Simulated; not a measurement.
# States layer by layer in I/Mo(100)

The density of states of I/Mo(100), projected onto the atoms of each layer (PBE, 5 × 5 k-points in the plane). Symbols along the top name the layers, the dashed line is the Fermi level. The brightest or darkest 1 % of values share one colour.

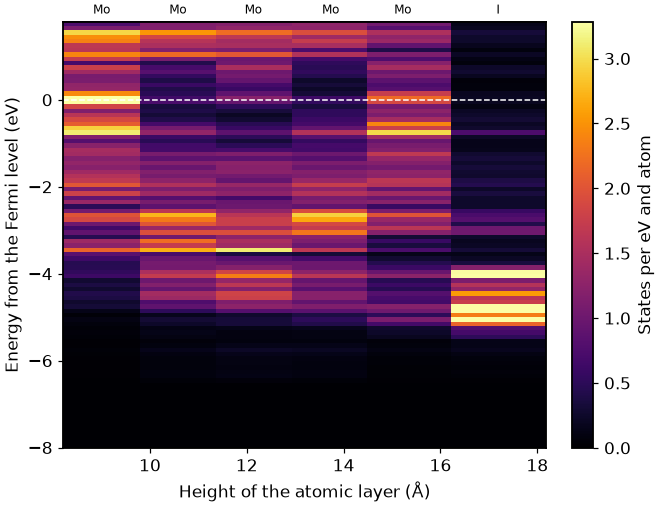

The filled I states in this window gather around −4.8 eV: 64 % of them lie within 0.75 eV of it. Within 1 eV of the Fermi level the Mo layer at 9.0 Å has the most states, 1.83 per eV and atom, and the I layer at 17.2 Å the fewest, 0.21. There is one I atom to 19.8 Å² of surface. I sits on the upper face alone, in hollows; whether it would rather sit elsewhere isn't told here. The lower face is bare. Only some of the empty bands were computed, so the map stops below the last of them and may lack states near its top. Spin–orbit coupling is left out.

Cost of the run (relaxation of atoms and DOS, PBE, Mo10I, 22 atoms, k-mesh 5×5×1, cutoff 420 eV): 4.1 min of wall time on 4 threads of Arm Neoverse V2, shared host.
